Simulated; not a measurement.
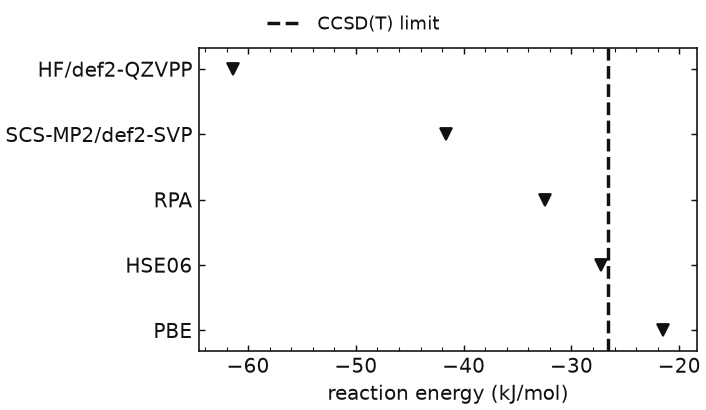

Electronic reaction energy of CH₇BSeSi (C[Se]B[SiH3]) + H₂ ([H][H]) → CH₅BSe (B[Se]C) + SiH₄ ([SiH4]) (SMILES in brackets) at several levels (functionals in def2-TZVPP unless a basis is named), isolated molecules at PBE0-D4 triple-zeta geometries, minima by their frequencies, no zero-point or thermal terms. The line is frozen-core CCSD(T) at the basis limit (MP2 extrapolated from triple and quadruple zeta, plus CCSD(T) less MP2 in a smaller set). RPA holds a correlation term that converges slowly with the basis, so part of the distance to the limit is basis error. The distance of SCS-MP2/def2-SVP to the limit includes basis error.

Which level comes closest to the line (CCSD(T) limit), and which misses most?

Closest HSE06 (−27.3 kJ/mol), against −26.6 kJ/mol; farthest HF/def2-QZVPP (−61.4 kJ/mol).

Give the values.

| level | kJ/mol | less CCSD(T) limit |
| --- | --- | --- |
| HF/def2-QZVPP | −61.4 | −34.8 |
| SCS-MP2/def2-SVP | −41.7 | −15.1 |
| RPA | −32.4 | −5.9 |
| HSE06 | −27.3 | −0.7 |
| PBE | −21.5 | 5.1 |
| CCSD(T) limit | −26.6 | 0.0 |

Known limits of this run: no scalar relativity up to krypton; outer-core shells are correlated without core-valence functions, which makes the correlated values less sure; one conformer of each flexible molecule.
